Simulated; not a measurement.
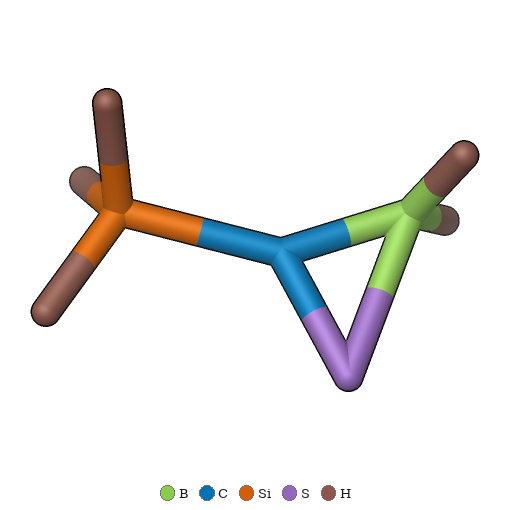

Starting geometry of the run.

Input file:

```yaml
crystal:
  periodic: [false, false, false]
  atoms:
    - {symbol: B, position_ang: [-0.814441, 1.185079, -0.965420]}
    - {symbol: C, position_ang: [0.073328, 0.052610, -0.417495]}
    - {symbol: Si, position_ang: [0.578927, -0.949210, 1.072189]}
    - {symbol: S, position_ang: [0.571675, -0.024947, -1.969228]}
    - {symbol: H, position_ang: [-0.438588, 2.315533, -0.848883]}
    - {symbol: H, position_ang: [-1.946000, 0.933397, -1.263685]}
    - {symbol: H, position_ang: [1.612329, -1.945814, 0.702589]}
    - {symbol: H, position_ang: [-0.644030, -1.615556, 1.585684]}
    - {symbol: H, position_ang: [1.095399, 0.002610, 2.087251]}
basis:
  gaussian: {orbitals: "6-31G*"}
hamiltonian: {xc: {name: BLYP}, dispersion: d3bj}
md: {timestep: 1 fs, n_steps: 20, ensemble: nvt_nose_hoover, temperature: 300, initial_velocities: maxwell_boltzmann, seed: 195}
```

Command:

```sh
dft run in.yaml --threads 2 --pin off --events-out ev --progress --plain --max-ram 4352MiB
```

What the program printed (its end):

```
mean field -20503.93694801 eV, -753.5057847717 hartree, gradient 2.2e-5 eV, S^2 0.000000; 1 other end points of the search recorded, 0 dependent functions left out
the calculation of the forces begins
reference -20503.93730269 eV, -753.5057978059 hartree; 23, 23 occupied and 55, 55 virtual orbitals, 944 factors
md step    20: t =    20.00 fs  T =   170.0 K  F+E_penalty+E_count = -20504.40266616 eV  E_kin = 0.153809 eV  conserved = -20504.25094610 eV  (28 SCF iters, 3 dispersion substeps)
Total energy: -20504.40302084 eV, -753.5229126325 hartree
Atom 0 at    -0.917688     1.265029    -0.978226 Å, force     0.500653    -0.521311     0.203016 eV/Å
Atom 1 at    -0.018260     0.135912    -0.393415 Å, force     0.802890    -0.669325    -0.635621 eV/Å
Atom 2 at     0.603320    -0.979730     1.090481 Å, force     0.262675     1.090672    -1.114978 eV/Å
Atom 3 at     0.615760    -0.051060    -1.985907 Å, force    -0.384192     0.160045     1.032483 eV/Å
Atom 4 at    -0.452804     2.379173    -0.867570 Å, force    -0.484276    -0.074084    -0.130949 eV/Å
Atom 5 at    -1.994077     0.900402    -1.394433 Å, force     0.064081     0.484707     0.145462 eV/Å
Atom 6 at     1.464132    -2.063096     0.591249 Å, force     0.257953    -0.182570    -0.223609 eV/Å
Atom 7 at    -0.545939    -1.540711     1.720098 Å, force    -1.168471    -0.529322     0.621364 eV/Å
Atom 8 at     1.324593    -0.154699     2.084827 Å, force     0.148688     0.241188     0.102832 eV/Å
Dipole moment:     0.109255    -0.221205     0.345421 e Å
```

The calculation finished and met its thresholds.

The run behind this (9 atoms in its input) needed 30 s (wall time) on 2 threads of Arm Neoverse V1. The host was shared, so the time is rough. The program was a development build.
